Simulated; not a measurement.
PbS

Input file:

```
crystal:
  lattice:
    - [0.0, 2.953856525, 2.953856525]
    - [2.953856525, 0.0, 2.953856525]
    - [2.953856525, 2.953856525, 0.0]
  atoms:
    - { symbol: Pb, position: [0.0, 0.0, 0.0] }
    - { symbol: S, position: [0.5, 0.5, 0.5] }
scf:
  occupations: { method: gaussian, width: 0.01 }
output:
  eigenvalues: true
  eigenstates: { kpoints: [[0.5, 0.5, 0.5]], top_band: c2, e_range: [-1.5, 1.5] }
  write_density: true
  write_potential: true
  elf: true
  volumetric_format: npy
hamiltonian:
  xc: pbesol
magnetization:
  noncollinear: true
  spin_orbit: true
kpoints:
  mp_grid: { grid: [10, 10, 10] }
```

Command:

```sh
dft run input.yaml --threads 4 --pin off --max-ram 12288MiB --backend cpu --events-out ev --progress --plain --runs-dir out
```

Below, planes, directions and counts refer to the conventional cell (a = 5.91 Å, b = 5.91 Å, c = 5.91 Å, α = 90.00°, β = 90.00°, γ = 90.00°).

Space group Fm-3m; a generated structure, not necessarily the stable one.

The calculation used DFT PBEsol, spin-orbit coupling, plane waves, PAW.

Core electrons are frozen (PAW), and the valence fields are smoothed inside the atomic spheres.

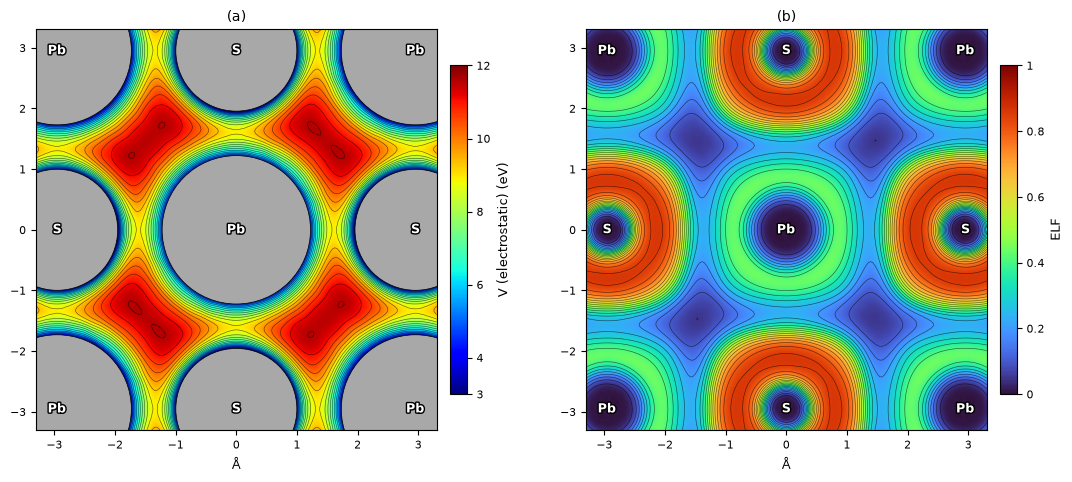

Figure 1. (a) electrostatic potential energy of an electron; (b) electron localisation function on the (010) plane of the conventional cell. Grey discs cover the atomic cores in the potential map.

Question: Describe what can be read from this map.

Answer:
- Atoms in the plane: Pb and S.
- Pb–S (2.95 Å): the ELF peaks at about 0.85 in the valence shell of S, 0.8 Å from its nucleus, and drops to about 0.25 between the two atoms.
- Outside the cores the potential energy rises away from the atoms and is highest about 1.8 Å from the nearest atoms; its zero is arbitrary.

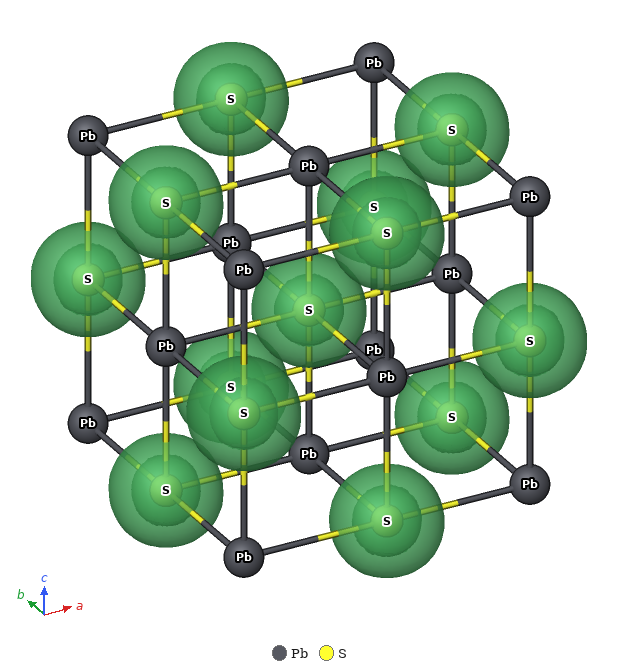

Figure 2. Isosurface of the electron localisation function at 0.8 (green), seen at an oblique angle. Only the valence region is drawn (cores and ρ < 0.01 e/Å³ removed). Sticks mark near contacts.

Question: What do the ELF domains correspond to?

Answer: The ELF exceeds this value in four regions wrapped around S (the valence shell of each), counted in one cell of 8 atoms. Any copies at cell faces, edges or corners count once.

Time and hardware: the PBEsol single point with spin-orbit coupling behind this (2 atoms in its input) needed 5.2 s on 4 threads of AMD EPYC 7R43 (Zen 3), with a peak memory of 0.59 GiB. The host was shared with other jobs. The program was a development build.
